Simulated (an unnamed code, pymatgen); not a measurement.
# Powder patterns of Mo3SeS2 with pymatgen

Wanted: positions, intensities and indices of the lines of Mo3SeS2. A made-up structure: cell and coordinates come from a r2SCAN relaxation of a made-up starting structure.

Library: pymatgen 2026.9.24; kinematic powder X-ray diffraction, neutral independent atoms without anomalous dispersion, Lorentz-polarisation factor of an unpolarised beam without monochromator.

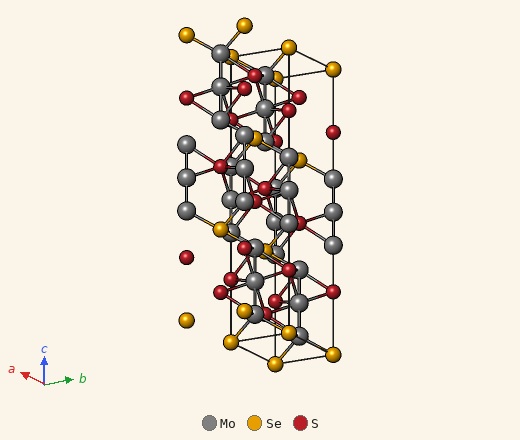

The cell (molybdenum grey, selenium yellow, sulfur red).

## Run 1: Cu Kα (mean) X-rays, λ = 1.54184 Å

sample.cif:

```cif
data_sample
_cell_length_a 3.94079
_cell_length_b 3.94079
_cell_length_c 21.87391
_cell_angle_alpha 90.0000
_cell_angle_beta 90.0000
_cell_angle_gamma 120.0000
_space_group_name_H-M_alt 'R-3m'
_space_group_IT_number 166
loop_
_space_group_symop_operation_xyz
  'x,y,z'
  '-x,-y,-z'
  '-y,x-y,z'
  'y,-x+y,-z'
  '-x+y,-x,z'
  'x-y,x,-z'
  'y,x,-z'
  '-y,-x,z'
  'x-y,-y,-z'
  '-x+y,y,z'
  '-x,-x+y,-z'
  'x,x-y,z'
  'x+666667/1000000,y+333333/1000000,z+333333/1000000'
  '-x+666667/1000000,-y+333333/1000000,-z+333333/1000000'
  '-y+666667/1000000,x-y+333333/1000000,z+333333/1000000'
  'y+666667/1000000,-x+y+333333/1000000,-z+333333/1000000'
  '-x+y+666667/1000000,-x+333333/1000000,z+333333/1000000'
  'x-y+666667/1000000,x+333333/1000000,-z+333333/1000000'
  'y+666667/1000000,x+333333/1000000,-z+333333/1000000'
  '-y+666667/1000000,-x+333333/1000000,z+333333/1000000'
  'x-y+666667/1000000,-y+333333/1000000,-z+333333/1000000'
  '-x+y+666667/1000000,y+333333/1000000,z+333333/1000000'
  '-x+666667/1000000,-x+y+333333/1000000,-z+333333/1000000'
  'x+666667/1000000,x-y+333333/1000000,z+333333/1000000'
  'x+333333/1000000,y+666667/1000000,z+666667/1000000'
  '-x+333333/1000000,-y+666667/1000000,-z+666667/1000000'
  '-y+333333/1000000,x-y+666667/1000000,z+666667/1000000'
  'y+333333/1000000,-x+y+666667/1000000,-z+666667/1000000'
  '-x+y+333333/1000000,-x+666667/1000000,z+666667/1000000'
  'x-y+333333/1000000,x+666667/1000000,-z+666667/1000000'
  'y+333333/1000000,x+666667/1000000,-z+666667/1000000'
  '-y+333333/1000000,-x+666667/1000000,z+666667/1000000'
  'x-y+333333/1000000,-y+666667/1000000,-z+666667/1000000'
  '-x+y+333333/1000000,y+666667/1000000,z+666667/1000000'
  '-x+333333/1000000,-x+y+666667/1000000,-z+666667/1000000'
  'x+333333/1000000,x-y+666667/1000000,z+666667/1000000'
loop_
_atom_site_label
_atom_site_type_symbol
_atom_site_fract_x
_atom_site_fract_y
_atom_site_fract_z
_atom_site_occupancy
  Mo1 Mo 0.666667 0.333333 0.94936 1
  Mo2 Mo 0.666667 0.333333 0.833333 1
  Se1 Se 0.000000 0.000000 0.000000 1
  S1 S 0.000000 0.000000 0.77951 1
```

File run.py:

```python
from pymatgen.analysis.diffraction.xrd import XRDCalculator
from pymatgen.core import Structure

s = Structure.from_file("sample.cif")
print(s.composition.formula, "|", len(s), "sites | density %.3f g/cm^3" % s.density)
calc = XRDCalculator(wavelength="CuKa")
pat = calc.get_pattern(s, two_theta_range=(0, 75))
rows = sorted(zip(pat.y, pat.x, pat.d_hkls, pat.hkls), key=lambda r: -r[0])[:25]
print("the strongest lines\n     I   2theta       d  hkl")
for i, tt, d, hkls in rows:
    print("%6.1f %8.3f %7.4f  " % (i, tt, d) + " ".join("(" + " ".join(map(str, h["hkl"])) + ")x%d" % h["multiplicity"] for h in hkls))
```

```console
$ python run.py
```

```text
Mo9 Se3 S6 | 18 sites | density 7.297 g/cm^3
the strongest lines
     I   2theta       d  hkl
 100.0   46.065  1.9704  (2 -1 -1 0)x6
  87.0   42.357  2.1339  (1 0 -1 8)x12
  56.9   33.296  2.6909  (1 0 -1 5)x12
  56.9   26.432  3.3720  (1 0 -1 1)x12
  41.6   27.376  3.2579  (1 0 -1 2)x12
  37.9   49.494  1.8416  (1 0 -1 10)x12
  24.3   64.355  1.4476  (2 0 -2 8)x12
  20.5   39.084  2.3047  (1 0 -1 7)x12
  16.1   12.139  7.2913  (0 0 0 3)x2
  13.2   69.918  1.3454  (2 0 -2 10)x12
  10.7   58.016  1.5898  (2 0 -2 5)x12
  10.4   61.438  1.5092  (1 0 -1 13)x12
   9.4   60.487  1.5306  (2 -1 -1 9)x12
   7.5   53.892  1.7012  (2 0 -2 1)x12
   6.9   74.812  1.2691  (1 0 -1 16)x12
   6.7   24.416  3.6457  (0 0 0 6)x2
   6.7   36.987  2.4304  (0 0 0 9)x2
   6.3   54.419  1.6860  (2 0 -2 2)x12
   5.9   73.552  1.2877  (3 -1 -2 1)x24
   5.1   73.996  1.2810  (3 -1 -2 2)x24
   5.0   52.813  1.7334  (2 -1 -1 6)x12
   4.8   61.962  1.4977  (2 0 -2 7)x12
   3.6   47.818  1.9022  (2 -1 -1 3)x12
   2.1   30.885  2.8953  (1 0 -1 4)x12
   1.5   65.730  1.4206  (1 0 -1 14)x12
```

Run time: 1.2 s on 4 threads of Arm Neoverse V2 (shared host), peak memory 0.26 GiB.

25 lines are printed; the strongest is 110 at 46.06° (d = 1.970 Å).

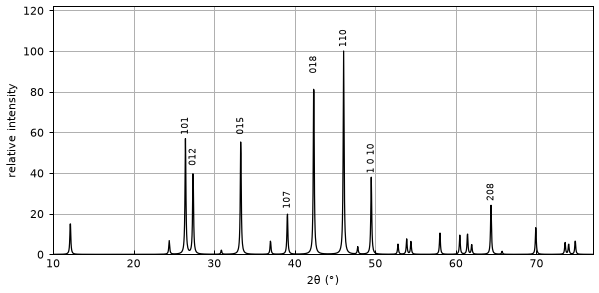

**Reading.** The cell of run 1 is trigonal, R-3m. All indices obey -h+k+l=3n, so the lattice is rhombohedrally centred (R). The space group sets no further condition on zones or rows. Absences alone leave R3, R-3, R32, R3m and R-3m; intensities must choose among them. pymatgen writes hexagonal indices with four numbers and prints one member of each family of equal d, which need not be the member that the centring allows; its multiplicities count absent members too.

[Logs are printed without paths, hosts, clocks, repeated set-up lines and the standing remarks that a program may print on its own settings, such as how far it seeks lower states.]

[A formula made up here can match a known compound.]
